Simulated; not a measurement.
**CH₆BCl₂N: density, localisation and related maps**

Input file:

```
crystal:
  periodic: [false, false, false]
  atoms:
    - {symbol: B, position_ang: [0.135573, 0.891674, 0.799577]}
    - {symbol: N, position_ang: [0.400252, -0.441851, 0.093979]}
    - {symbol: C, position_ang: [-0.207156, -0.773253, -1.181376]}
    - {symbol: Cl, position_ang: [-0.673803, 2.192145, -0.140869]}
    - {symbol: Cl, position_ang: [1.488227, 1.368489, 1.886519]}
    - {symbol: H, position_ang: [-0.485928, -0.313782, 1.186248]}
    - {symbol: H, position_ang: [-0.860977, 0.447458, 1.682329]}
    - {symbol: H, position_ang: [1.343694, -0.779947, 0.214529]}
    - {symbol: H, position_ang: [-0.084700, -1.838182, -1.386186]}
    - {symbol: H, position_ang: [-1.275899, -0.555516, -1.147855]}
    - {symbol: H, position_ang: [0.220718, -0.197336, -2.006896]}
basis:
  gaussian: {orbitals: def2-TZVPP}
hamiltonian: {xc: pbe0, dispersion: d4}
output: {orbitals: {seedname: orbitals}}
```

Launched as:

```sh
dft run in.yaml --threads 8 --pin off --events-out ev --progress --plain --max-ram 19148MiB
```

A transition-state structure; geometry: PBE0-D4/def2-TZVP.

These are results of an electronic-structure code, RKS PBE0-D4/def2-TZVPP, not measurements.

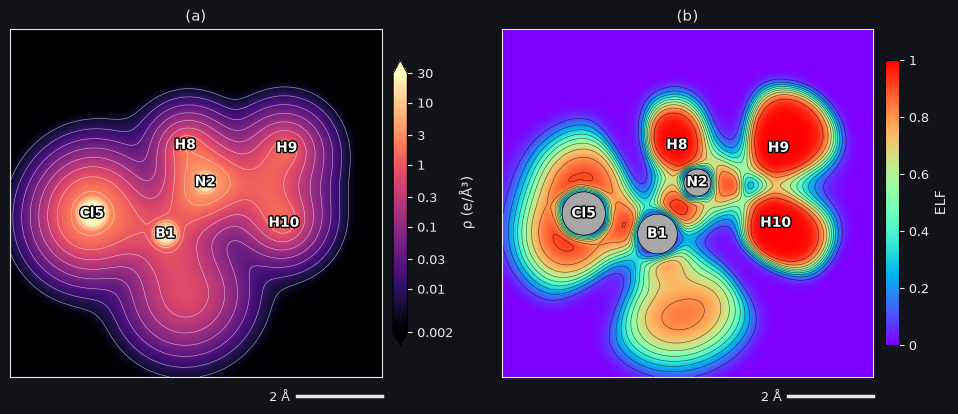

Figure 1. (a) total electron density; (b) electron localisation function on the plane of atoms N2, B1 and Cl5. Grey discs cover the atomic cores in the ELF map.

Read the bonding off the picture.

Answer. The plane passes through B, N, Cl and H nuclei.
B–N (1.53 Å): ρ at the midpoint is about 1.5 e/Å³; the ELF peaks at about 0.95 between the atoms; a shared but strongly polarised pair.
B–Cl (1.80 Å): ρ is about 1.3 e/Å³ halfway; the ELF peaks at about 0.90 between the atoms; a polar covalent bond.
N–H (1.01 Å): ρ is about 2.9 e/Å³ halfway; the ELF climbs to about 1 towards the hydrogen, as it does in any bond to H: a covalent bond by its length.
The ELF also peaks beside Cl4 and Cl5, away from the bonds: lone-pair regions.

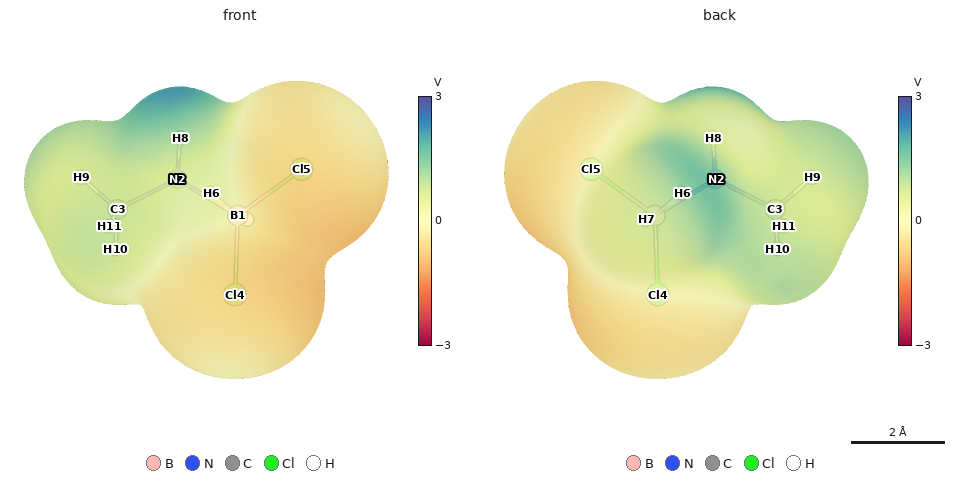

Figure 2. The molecular electrostatic potential painted on the density surface at 0.002 e/bohr³, seen from the front and from behind; the colour scale runs from red (negative) to blue (positive).

Describe the electrostatic potential map.

Answer. The most negative region (about −0.9 V) lies over Cl4 and Cl5, the most positive (about +2.1 V) over H8.

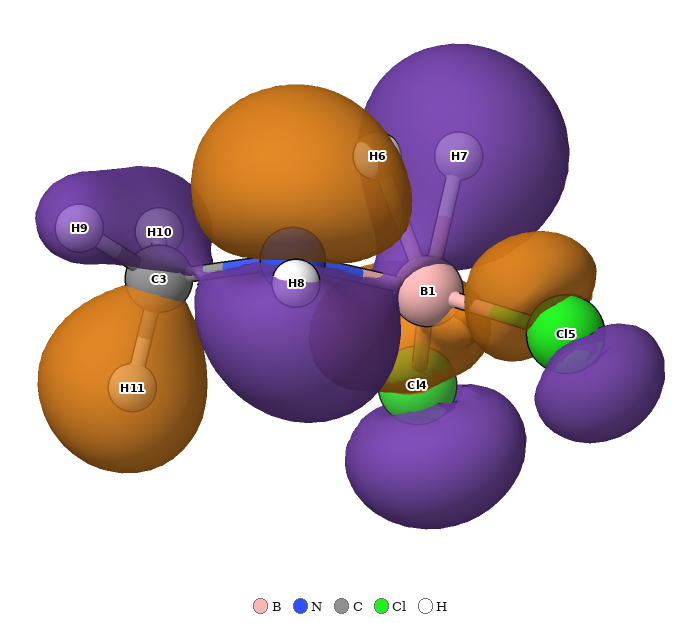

Figure 3. The HOMO at ±0.08 Å⁻³ᐟ² (orange and purple are the two phases), seen from one side.

Where does this orbital lie, and at what energy?

Answer. By Hirshfeld shares it lies mainly on N2 (about 40 %), Cl4 (about 10 %), H7 (about 10 %), C3 (about 10 %) and B1 (about 5 %). Its energy is −7.65 eV.

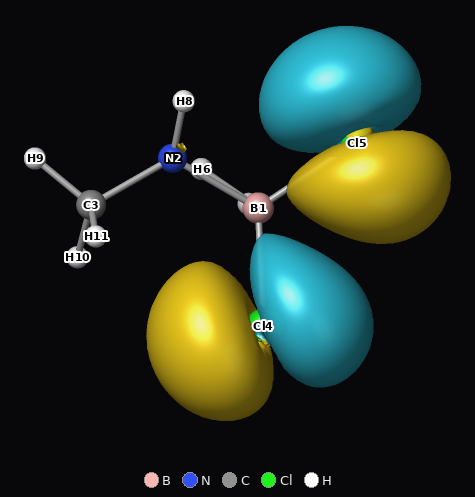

Figure 4. The HOMO−1 at ±0.08 Å⁻³ᐟ² (yellow and cyan are the two phases), seen at a tilt.

Where does this orbital lie, and at what energy?

Answer. By Hirshfeld shares it lies mainly on Cl5 (about 45 %) and Cl4 (about 45 %); largely a combination of lone pairs on Cl5 and Cl4. Its energy is −8.52 eV.

The PBE0-D4/def2-TZVPP run behind this (11 atoms in its input) took 1.9 s (wall time) on 8 threads of Arm Neoverse V1. The host was shared, so the time is rough. The program was a development build.
